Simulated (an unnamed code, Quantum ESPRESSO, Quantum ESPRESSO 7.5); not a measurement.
**graphene, 3×3 cell, one C replaced by B: simulated STM images**

What would a tunnelling microscope show on graphene, 3×3 cell, one C replaced by B at either bias?

Calculated with Quantum ESPRESSO 7.5; plane-wave DFT, PBE, GBRV ultrasoft pseudopotentials (geometry and cross-check by the unnamed code with PAW datasets; geometry under PBE).

**1. Set-up**

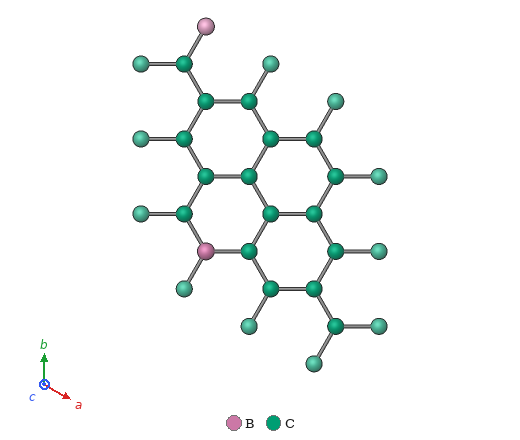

The starting structure, seen from above (boron pink, carbon teal). Some periodic images of atoms are drawn too.

The cell holds 18 atoms: 1 B and 17 C. Cell: a = 7.401 Å, b = 7.401 Å, c = 15.000 Å, α = 90.0°, β = 90.0°, γ = 120.0°. It derives from C. Vacuum lies along c.

**2. Geometry from the unnamed code**

The geometry comes first, from a plane-wave PAW code, so that the later runs on this slab share one structure.

File input.yaml:

```yaml
crystal:
  lattice:
    - [7.401, 0.0, 0.0]
    - [-3.7005, 6.4094540134, 0.0]
    - [0.0, 0.0, 15.0]
  atoms:
    - { symbol: B, position: [0.2222222222, 0.1111111111, 0.5], spin: 1.0 }
    - { symbol: C, position: [0.2222222222, 0.4444444444, 0.5] }
    - { symbol: C, position: [0.2222222222, 0.7777777778, 0.5] }
    - { symbol: C, position: [0.5555555556, 0.1111111111, 0.5] }
    - { symbol: C, position: [0.5555555556, 0.4444444444, 0.5] }
    - { symbol: C, position: [0.5555555556, 0.7777777778, 0.5] }
    - { symbol: C, position: [0.8888888889, 0.1111111111, 0.5] }
    - { symbol: C, position: [0.8888888889, 0.4444444444, 0.5] }
    - { symbol: C, position: [0.8888888889, 0.7777777778, 0.5] }
    - { symbol: C, position: [0.1111111111, 0.2222222222, 0.5] }
    - { symbol: C, position: [0.1111111111, 0.5555555556, 0.5] }
    - { symbol: C, position: [0.1111111111, 0.8888888889, 0.5] }
    - { symbol: C, position: [0.4444444444, 0.2222222222, 0.5] }
    - { symbol: C, position: [0.4444444444, 0.5555555556, 0.5] }
    - { symbol: C, position: [0.4444444444, 0.8888888889, 0.5] }
    - { symbol: C, position: [0.7777777778, 0.2222222222, 0.5] }
    - { symbol: C, position: [0.7777777778, 0.5555555556, 0.5] }
    - { symbol: C, position: [0.7777777778, 0.8888888889, 0.5] }
magnetization:
  spin_polarized: true
kpoints:
  mp_grid: { grid: [4, 4, 1] }
hamiltonian:
  xc: pbe
scf:
  occupations: { method: fermi_dirac, width: 0.05 }
  convergence: { dr2_threshold: 1.0e-08 }
relax:
  f_tol: 0.02
output:
  write_potential: true
  write_density: true
  volumetric_format: npy
```

Command:

```
$ dft run input.yaml --threads 4 --pin off --max-ram 8192MiB --backend cpu --events-out ev --progress --plain --runs-dir out
```

Numbers of over 12 decimals in the logs are rounded to 6 here.

The program printed:

```text
Engine: dft, aarch64-unknown-linux-gnu
Pseudopotentials: kind: paw
Pseudopotential: B, paw, valence charge 3, recommended cutoff 420 eV (normal), B.paw
Pseudopotential: C, paw, valence charge 4, recommended cutoff 420 eV (normal), C.paw
Functional definition: PBE
  parameter kappa = 0.804
  parameter beta = 0.066725
  exchange = pbe_x(kappa = kappa, mu = beta*pi^2/3)
  correlation = pbe_c(beta = beta)
Crystal: 18 atoms, lattice volume = 711.546 Å³
Basis set: ecut = 420 eV, 13875 PW (Γ), exchange–correlation on 100×100×216 points (8 copies of the dense FFT grid, shifted against one another)
Bands: 54, of which v1, the nominal top of the filled ones, is band 36 counted from 1 (35 counted from 0)
Symmetry: 12 space group operations
Space group: P-6m2 (ITA 187), of the structure as read, at distance tolerance 8.9e-5 Å
Magnetic group: BNS 187.209 (UNI 1439), of the structure as read, at distance tolerance 8.9e-5 Å
k-points: 4 of 16 (time reversal used)
Non-local potential: B, projectors of the file, l = 0: 2, l = 1: 2, l = 2: 1
Non-local potential: C, projectors of the file, l = 0: 2, l = 1: 2, l = 2: 1
PAW form: soft (Blöchl's): semilocal exchange-correlation on the pseudo side does not see the compensation charge
PAW one-centre angular grid: B, 110 points (default); XC on 64 Gauss nodes
PAW one-centre angular grid: C, 110 points (default); XC on 64 Gauss nodes
Initial density: superposition of atomic densities (neutral atoms: chi_scale 0, normalization atom)
Starting moments: Σ|m| = 1 μB on 1 of 18 sites
Initial wavefunctions: pseudopotential atomic-orbital guess
Functional: x = pbe(κ = 0.804, μ = 0.219515), c = pbe(β = 0.066725)
SCF iter   1: F=—  HF=-4432.219121 eV  |F-HF|=—  |Δ(HF+E_count)|=         —  Δρ=3.40e-2 (↑3.16e-2 ↓3.40e-2)  dr2=2.97e1  dr2_m=1.29e-1  M=0.103 μB ∫|m|=0.200 μB  β_m=0.30  ethr=3.10e-3  ⟨swp⟩=13.6  Hψ=3041  notcnv=0  defer=28
preconditioner: auto → Resta (q_TF=auto, 1.858 Å⁻¹)  ε∞=1.5  [insulator: Δε(μ)=0.145 eV  Ē_g=15.855 eV  σ=0.050 eV  W_gap=0.61  n_scr=68 (ndim 8)  ℏωp=11.7 eV  f_vac=0.699  D(μ)=3.17/eV (n_scr^D=4)  ε∞_Penn≈1.5  vacuum switching on, ρ_ref=1.8e-2 e/Å³]
spin=Collinear: Resta preconditioning applied to the charge; magnetization (m = ρ↑ − ρ↓) channel mixes plain (no charge-response kernel on spin).
SCF iter   2: F=—  HF=-4424.553089 eV  |F-HF|=—  |Δ(HF+E_count)|=    7.67e0  Δρ=2.15e-2 (↑2.02e-2 ↓2.15e-2)  dr2=1.08e1  dr2_m=7.04e-2  M=0.053 μB ∫|m|=0.158 μB  β_m=0.30  ethr=3.10e-3  ⟨swp⟩=3.0  Hψ=878  notcnv=0  defer=100
SCF iter   3: F=—  HF=-4420.325550 eV  |F-HF|=—  |Δ(HF+E_count)|=    4.23e0  Δρ=5.66e-3 (↑5.19e-3 ↓5.66e-3)  dr2=3.64e-1  dr2_m=3.79e-2  M=0.030 μB ∫|m|=0.128 μB  β_m=0.30  ethr=3.10e-3  ⟨swp⟩=3.0  Hψ=864  notcnv=0  defer=99
SCF iter   4: F=—  HF=-4420.276425 eV  |F-HF|=—  |Δ(HF+E_count)|=   4.91e-2  Δρ=2.87e-3 (↑2.86e-3 ↓2.87e-3)  dr2=4.49e-2  dr2_m=2.09e-2  M=0.023 μB ∫|m|=0.101 μB  β_m=0.30  ethr=5.13e-4  ⟨swp⟩=3.4  Hψ=743  notcnv=0  defer=99
SCF iter   5: F=—  HF=-4420.302481 eV  |F-HF|=—  |Δ(HF+E_count)|=   2.61e-2  Δρ=1.36e-3 (↑1.36e-3 ↓1.36e-3)  dr2=1.50e-3  dr2_m=1.15e-2  M=0.018 μB ∫|m|=0.079 μB  β_m=0.30  ethr=6.32e-5  ⟨swp⟩=3.9  Hψ=706  notcnv=0  defer=96
SCF iter   6: F=—  HF=-4420.310541 eV  |F-HF|=—  |Δ(HF+E_count)|=   8.06e-3  Δρ=1.01e-3 (↑1.01e-3 ↓9.96e-4)  dr2=1.62e-4  dr2_m=6.49e-3  M=0.013 μB ∫|m|=0.063 μB  β_m=0.30  ethr=2.11e-6  ⟨swp⟩=2.8  Hψ=654  notcnv=0  defer=95
SCF iter   7: F=—  HF=-4420.315054 eV  |F-HF|=—  |Δ(HF+E_count)|=   4.51e-3  Δρ=7.55e-4 (↑7.55e-4 ↓7.52e-4)  dr2=4.90e-5  dr2_m=3.68e-3  M=0.010 μB ∫|m|=0.050 μB  β_m=0.30  ethr=2.27e-7  ⟨swp⟩=3.0  Hψ=719  notcnv=0  defer=95
Mixer restart at iter 7: flushing history
spin-set hold released at iteration 7 (site moments contracting): the magnetisation degrees of freedom join the quasi-Newton model from the next iteration; the mixer history was flushed
SCF iter   8: F=—  HF=-4420.317638 eV  |F-HF|=—  |Δ(HF+E_count)|=   2.58e-3  Δρ=5.70e-4 (↑5.69e-4 ↓5.70e-4)  dr2=2.38e-5  dr2_m=2.11e-3  M=0.007 μB ∫|m|=0.040 μB  β_m=0.65  ethr=6.90e-8  ⟨swp⟩=3.0  Hψ=760  notcnv=0  defer=95
SCF iter   9: F=—  HF=-4420.321319 eV  |F-HF|=—  |Δ(HF+E_count)|=   3.68e-3  Δρ=5.52e-5 (↑5.43e-5 ↓5.52e-5)  dr2=2.43e-6  dr2_m=1.92e-5  M=0.000 μB ∫|m|=0.006 μB  β_m=0.82  ethr=3.36e-8  ⟨swp⟩=4.0  Hψ=1014  notcnv=0  defer=95
SCF iter  10: F=—  HF=-4420.321350 eV  |F-HF|=—  |Δ(HF+E_count)|=   3.12e-5  Δρ=2.20e-5 (↑2.20e-5 ↓1.70e-5)  dr2=1.03e-5  dr2_m=1.18e-6  M=0.000 μB ∫|m|=0.002 μB  β_m=0.75  ethr=3.42e-9  ⟨swp⟩=3.5  Hψ=1010  notcnv=0  defer=94
SCF iter  11: F=—  HF=-4420.321350 eV  |F-HF|=—  |Δ(HF+E_count)|=   3.08e-7  Δρ=1.06e-5 (↑5.99e-6 ↓1.06e-5)  dr2=2.17e-6  dr2_m=2.19e-7  M=-0.000 μB ∫|m|=0.001 μB  β_m=0.64  ethr=3.42e-9  ⟨swp⟩=3.0  Hψ=747  notcnv=0  defer=94
SCF iter  12: F=—  HF=-4420.321349 eV  |F-HF|=—  |Δ(HF+E_count)|=   1.63e-7  Δρ=3.88e-6 (↑2.97e-6 ↓3.88e-6)  dr2=2.47e-7  dr2_m=3.97e-8  M=-0.000 μB ∫|m|=0.000 μB  β_m=0.56  ethr=3.06e-9  ⟨swp⟩=2.0  Hψ=533  notcnv=0  defer=94
SCF iter  13: F=—  HF=-4420.321349 eV  |F-HF|=—  |Δ(HF+E_count)|=   1.51e-8  Δρ=1.45e-6 (↑1.24e-6 ↓1.45e-6)  dr2=5.03e-9  dr2_m=1.13e-8  M=-0.000 μB ∫|m|=0.000 μB  β_m=0.77  ethr=1.41e-11  ⟨swp⟩=6.9  Hψ=2638  notcnv=0
SCF iter  14: F=—  HF=-4420.321349 eV  |F-HF|=—  |Δ(HF+E_count)|=   1.65e-8  Δρ=5.35e-7 (↑3.62e-7 ↓5.35e-7)  dr2=4.55e-9  dr2_m=7.87e-10  M=-0.000 μB ∫|m|=0.000 μB  β_m=0.66  ethr=7.08e-12  ⟨swp⟩=8.4  Hψ=2285  notcnv=0
SCF iter  15: F=-4420.321349 eV  HF=-4420.321349 eV  |F-HF|=1.92e-10  |Δ(HF+E_count)|=  1.43e-10  Δρ=1.26e-7 (↑9.11e-8 ↓1.26e-7)  dr2=2.92e-10  dr2_m=4.66e-11  M=-0.000 μB ∫|m|=0.000 μB  ethr=6.41e-12  ⟨swp⟩=7.2  Hψ=2103  notcnv=0
WARN: the starting moments were not kept: the SCF closed with an absolute magnetisation of 1.3e-5 μB, where they sum to 1 μB in size (1 site). That is at most 0.1 of that sum. Measured as dr2_m measures the in/out step, that magnetisation stands 9.8e-12 eV from none, at or under the dr2_threshold of 1.0e-8 eV: it is no larger than a step whose dr2_m would equal this threshold. The system may hold no moment; this SCF  [...]
SCF 1 converged in 15 iterations: F = -4420.321349 eV  dr2 = 2.92e-10
  greatest PAW one-centre occupation: 0.688 electrons in one spin orbital (limit 2), on the C atom at site 12 (counted from 0), in its partial waves of l = 0
relax step   1: F+E_penalty+E_count = -4420.32134936 eV  Δ(F+E_penalty+E_count) = +0.000e0 eV  max|allowed force component| = 3.599e0 eV/Å  Δτ_max = 0.0000 Å  (15 SCF iters, accepted)
Initial density: handed on by an earlier stage of this run
[...]
greatest PAW one-centre occupation: 0.685 electrons in one spin orbital (limit 2), on the C atom at site 12 (counted from 0), in its partial waves of l = 0
relax step   3: F+E_penalty+E_count = -4420.62827921 eV  Δ(F+E_penalty+E_count) = -3.921e-2 eV  max|allowed force component| = 8.219e-2 eV/Å  Δτ_max = 0.0189 Å  (7 SCF iters, accepted)
SCF iter   1: F=—  HF=-4420.628526 eV  |F-HF|=—  |Δ(HF+E_count)|=         —  Δρ=5.03e-5 (↑5.03e-5 ↓5.03e-5)  dr2=8.34e-5  dr2_m=8.74e-12  M=0.000 μB ∫|m|=0.000 μB  β_m=0.30  ethr=1.66e-6  ⟨swp⟩=4.2  Hψ=882  notcnv=0  defer=84
preconditioner: auto → Resta (q_TF=auto, 1.858 Å⁻¹)  ε∞=1.7  [insulator: Δε(μ)=0.408 eV  Ē_g=13.878 eV  σ=0.050 eV  W_gap=0.97  n_scr=68 (ndim 8)  ℏωp=11.7 eV  f_vac=0.735  D(μ)=0.57/eV (n_scr^D=0)  ε∞_Penn≈1.7  vacuum switching on, ρ_ref=1.4e-2 e/Å³]
spin=Collinear: Resta preconditioning applied to the charge; magnetization (m = ρ↑ − ρ↓) channel mixes plain (no charge-response kernel on spin).
SCF iter   2: F=—  HF=-4420.628506 eV  |F-HF|=—  |Δ(HF+E_count)|=   1.96e-5  Δρ=2.62e-5 (↑2.62e-5 ↓2.62e-5)  dr2=1.55e-5  dr2_m=3.39e-12  M=0.000 μB ∫|m|=0.000 μB  β_m=0.41  ethr=1.18e-7  ⟨swp⟩=2.2  Hψ=675  notcnv=0  defer=84
SCF iter   3: F=—  HF=-4420.628503 eV  |F-HF|=—  |Δ(HF+E_count)|=   3.16e-6  Δρ=8.33e-6 (↑8.33e-6 ↓8.32e-6)  dr2=7.37e-7  dr2_m=1.32e-12  M=0.000 μB ∫|m|=0.000 μB  β_m=0.53  ethr=2.18e-8  ⟨swp⟩=2.0  Hψ=558  notcnv=0  defer=84
SCF iter   4: F=—  HF=-4420.628506 eV  |F-HF|=—  |Δ(HF+E_count)|=   3.10e-6  Δρ=2.44e-6 (↑2.44e-6 ↓2.44e-6)  dr2=1.13e-7  dr2_m=2.78e-13  M=0.000 μB ∫|m|=0.000 μB  β_m=0.53  ethr=1.04e-9  ⟨swp⟩=2.0  Hψ=563  notcnv=0  defer=84
SCF iter   5: F=-4420.628506 eV  HF=-4420.628506 eV  |F-HF|=9.82e-10  |Δ(HF+E_count)|=   7.94e-9  Δρ=4.20e-7 (↑4.19e-7 ↓4.20e-7)  dr2=3.53e-9  dr2_m=3.86e-14  M=0.000 μB ∫|m|=0.000 μB  ethr=1.41e-11  ⟨swp⟩=7.0  Hψ=2447  notcnv=0
the starting moments were not kept: the SCF closed with an absolute magnetisation of 3.5e-7 μB, where they sum to 1 μB in size (1 site). That is at most 0.1 of that sum. Measured as dr2_m measures the in/out step, that magnetisation stands 7.6e-15 eV from none, at or under the dr2_threshold of 1.0e-8 eV: it is no larger than a step whose dr2_m would equal this threshold.
SCF 4 converged in 5 iterations: F = -4420.628506 eV  dr2 = 3.53e-9
relax step   4: F+E_penalty+E_count = -4420.62850639 eV  Δ(F+E_penalty+E_count) = -2.272e-4 eV  max|allowed force component| = 1.286e-2 eV/Å  Δτ_max = 0.0010 Å  (5 SCF iters, accepted)
NSCF: frozen V_eff on 4 k-points
the search or the solves at the SCF's close seem to have found levels that the self-consistency loop had missed (the run counts 4). By its estimate they hold under 1e-12 electrons; where the run keeps them, the occupations were computed again with them
WARN: The input density's exchange-correlation potential varies sharply where the density is thin. Do not read a vacuum level from v_tot or v_xc, or from such a field of the output density. On a cell that repeats whose density bears no net charge and no dipole along the vacuum's axis use v_es (v_loc + v_h of the components); under efield.dipole_correction with no amplitude use v_es + v_field, which holds any external [...]
SCF converged after 5 iterations
Magnetization: 0.0000 μB (35.5000 up, 35.5000 down)
Absolute magnetization: 0.0000 μB (∫|ρ↑−ρ↓|, with the PAW one-centre terms)
Spin contamination: 0.0000 ħ² per cell (⟨S²⟩ above its minimum at these occupations)
Per-site moments (μB) at R_I (Å): [(3.504208874020097e-9, 0.610506), (-1.234860615811939e-8, 0.578659), (-1.234860613059005e-8, 0.578659), (-1.2348606146598056e-8, 0.578659), (-1.2348606163016841e-8, 0.578659), (-1.2851383479508386e-8, 0.588315), (-1.2348606152031315e-8, 0.578659), (-1.140632058863174e-9, 0.587614), (-1.2348606139420188e-8, 0.578659), (-3.1901624594848833e-10, 0.578659), (1.263598017120282e-8, 0.581508), (-3.1901623571198065e-10, 0.578659), (-3.190162542473793e-10, 0.578659), (1.6662982465768895e-8, 0.588315), (1.6662982474021524e-8, 0.588315), (1.2635980167638559e-8, 0.581508), (1.263598016800687e-8, 0.581508), (1.6662982467315306e-8, 0.588315)]
Free energy (F): -4420.628506 eV
Harris-Foulkes:  -4420.628506 eV  (|F-HF|=9.82e-10)
Internal energy: -4420.620926 eV  (E = F + TS)
E sigma→0 (E₀):  -4420.624716 eV
Entropy (-TS):   -0.007581 eV (-0.421 meV/atom)
Fermi energy:    -2.784215 eV
--- Per-component energies (eV) ---
  E_band       = -756.238556
  E_kinetic    = 1602.255890
  E_local      = -20735.821936  (includes V_loc(G=0)·N_el)
  E_nonlocal   = 479.838418
  E_hartree    = 9533.530536
  E_xc         = -849.921718
  E_vxc        = -1050.426035  (∫ρ·V_xc dr)
  E_paw        = -1768.224821  (= ΣΔE_a)
  E_vpaw       = -119.145986  (= ΣTr[D̂ρ^β])
  E_aug_tail   = 0.000126  (compensation charges beyond the density's cutoff)
  E_ewald      = 7317.722579
  E_smearing   = -0.007581  (= −TS)
  E_closure    = -0.000000  (closes the sum)
  Σ components = -4420.628506   (vs F -4420.628506, Δ=0.00e0)
--- Forces (eV/Å), atoms counted from 1 ---
  atom   1  B      0.00000000    -0.00000000     0.00000000
  atom   2  C      0.00862873    -0.00987050     0.00000000
  atom   3  C     -0.00423374     0.01240795     0.00000000
  atom   4  C     -0.01286247    -0.00253745     0.00000000
  atom   5  C     -0.00862873    -0.00987050     0.00000000
  atom   6  C      0.00000000    -0.00000000     0.00000000
  atom   7  C      0.01286247    -0.00253745     0.00000000
  atom   8  C      0.00000000    -0.00000000     0.00000000
  atom   9  C      0.00423374     0.01240795     0.00000000
  atom  10  C     -0.00517263     0.00298642     0.00000000
  atom  11  C      0.00185144     0.00106893    -0.00000000
  atom  12  C     -0.00000000    -0.00597284    -0.00000000
  atom  13  C      0.00517263     0.00298642    -0.00000000
  atom  14  C      0.00000000     0.01185290    -0.00000000
  atom  15  C      0.01026491    -0.00592645    -0.00000000
  atom  16  C      0.00000000    -0.00213785    -0.00000000
  atom  17  C     -0.00185144     0.00106893    -0.00000000
  atom  18  C     -0.01026491    -0.00592645    -0.00000000
  max |Σ_I F_I| component: 5.29e-17 eV/Å
--- Band table (eV; the first three rows and the last of 8) ---
  k-point 0 ↑: bands = [... 32 lower, -4.0194, -4.0194, -1.7248, -1.6238, -1.6238, -0.9406, 1.4977, 2.3821, ... 14 higher]
  k-point 1 ↑: bands = [... 32 lower, -4.5181, -4.2951, -3.0498, -2.5878, -0.3533, -0.0180, 1.2255, 1.7203, ... 14 higher]
  k-point 2 ↑: bands = [... 32 lower, -4.4309, -4.2979, -4.1569, -3.1955, 0.1050, 0.7401, 0.8888, 1.0713, ... 14 higher]
  k-point 3 ↓: bands = [... 32 lower, -4.4413, -4.1985, -3.7362, -2.9961, -0.0642, 0.2784, 0.6113, 1.3748, ... 14 higher]
--- Relaxed structure (4 steps of the walk, 4 accepted, 0 SCFs on fresh bases) ---
  F+E_penalty+E_count = -4420.62850639 eV   max|allowed force component| = 1.286e-2 eV/Å
  atoms:
    - { symbol: B, position: [0.222222, 0.111111, 0.500000] }
    - { symbol: C, position: [0.220879, 0.445365, 0.500000] }
    - { symbol: C, position: [0.220879, 0.775514, 0.500000] }
    - { symbol: C, position: [0.557819, 0.112455, 0.500000] }
    - { symbol: C, position: [0.557819, 0.445365, 0.500000] }
    - { symbol: C, position: [0.555556, 0.777778, 0.500000] }
    - { symbol: C, position: [0.887969, 0.112455, 0.500000] }
    - { symbol: C, position: [0.888889, 0.444444, 0.500000] }
    - { symbol: C, position: [0.887969, 0.775514, 0.500000] }
    - { symbol: C, position: [0.106767, 0.226567, 0.500000] }
    - { symbol: C, position: [0.111142, 0.555571, 0.500000] }
    - { symbol: C, position: [0.106767, 0.880200, 0.500000] }
    - { symbol: C, position: [0.453133, 0.226567, 0.500000] }
    - { symbol: C, position: [0.444297, 0.555260, 0.500000] }
    - { symbol: C, position: [0.444297, 0.889037, 0.500000] }
    - { symbol: C, position: [0.777763, 0.222192, 0.500000] }
    - { symbol: C, position: [0.777763, 0.555571, 0.500000] }
    - { symbol: C, position: [0.778073, 0.889037, 0.500000] }
```

It took 22 s on 4 threads of Arm Neoverse V2, shared host; peak memory 1.2 GiB; 83 s of CPU time.

The steps of the relaxation:

```csv
step,energy less that of the first step (eV),largest force component (eV/Å)
1,0.0000,3.5990
2,-0.2677,1.2938
3,-0.3069,0.0822
4,-0.3072,0.0129
```

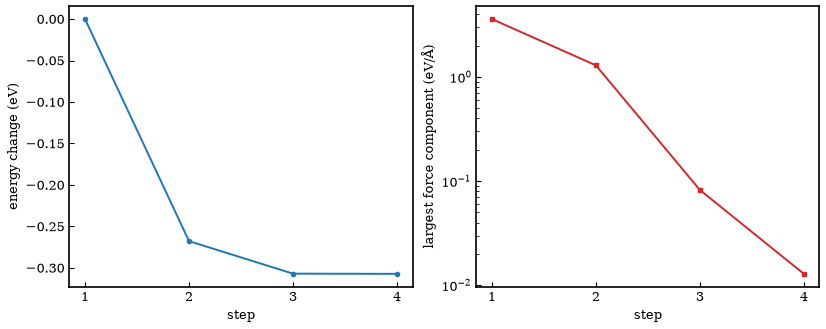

Energy and largest force along the relaxation.

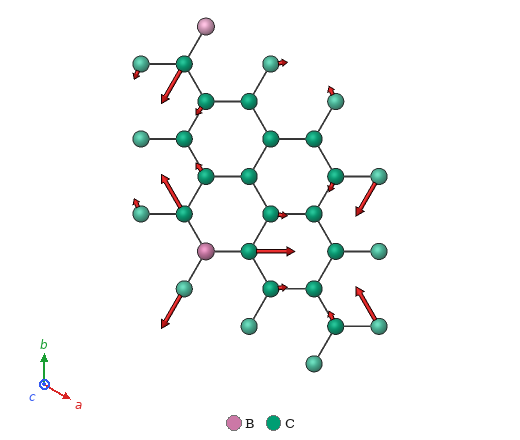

Displacements in the relaxation, exaggerated; the longest in the cell stands for 0.06 Å. Some periodic images of atoms are drawn too.

The atoms that moved most (Å):

```csv
atom,dx,dy,dz,length
C13,0.048,0.028,0.000,0.056
C12,0.000,-0.056,0.000,0.056
C10,-0.048,0.028,0.000,0.056
C5,0.013,0.006,0.000,0.015
C4,0.012,0.009,0.000,0.015
C2,-0.013,0.006,0.000,0.015
C3,-0.002,-0.015,0.000,0.015
C9,0.002,-0.015,0.000,0.015
```

The relaxed structure:

```cif
data_structure
_symmetry_space_group_name_H-M 'P 1'
_symmetry_Int_Tables_number 1
_cell_length_a 7.4010
_cell_length_b 7.4010
_cell_length_c 15.0000
_cell_angle_alpha 90.000
_cell_angle_beta 90.000
_cell_angle_gamma 120.000
_cell_volume 711.55
loop_
_atom_site_label
_atom_site_type_symbol
_atom_site_fract_x
_atom_site_fract_y
_atom_site_fract_z
_atom_site_occupancy
B1 B 0.22222 0.11111 0.50000 1
C2 C 0.22088 0.44536 0.50000 1
C3 C 0.22088 0.77551 0.50000 1
C4 C 0.55782 0.11245 0.50000 1
C5 C 0.55782 0.44536 0.50000 1
C6 C 0.55556 0.77778 0.50000 1
C7 C 0.88797 0.11245 0.50000 1
C8 C 0.88889 0.44444 0.50000 1
C9 C 0.88797 0.77551 0.50000 1
C10 C 0.10677 0.22657 0.50000 1
C11 C 0.11114 0.55557 0.50000 1
C12 C 0.10677 0.88020 0.50000 1
C13 C 0.45313 0.22657 0.50000 1
C14 C 0.44430 0.55526 0.50000 1
C15 C 0.44430 0.88904 0.50000 1
C16 C 0.77776 0.22219 0.50000 1
C17 C 0.77776 0.55557 0.50000 1
C18 C 0.77807 0.88904 0.50000 1
```

The relaxation lowers the energy by 17 meV an atom.

This step gave:

```
free energy             : -4420.6285 eV
energy at zero smearing : -4420.6247 eV
smearing term TS        : 0.007581 eV
Fermi energy            : -2.784 eV
symmetry operations     : 12
```

(Part 1 of 4 ends here.)

[Logs are printed without paths, hosts, clocks, repeated set-up lines and the standing remarks that a program may print on its own settings, such as how far it seeks lower states.]

[Hosts, paths, dates, database ids (printed as entryN), source tags and the programs' standing remarks are cut or masked in the printed files.]

[Maps of the electrostatic potential energy from the unnamed code leave out the sawtooth potential of an applied field or a dipole correction, so their vacuum need not be flat; planar profiles and work functions include it.]
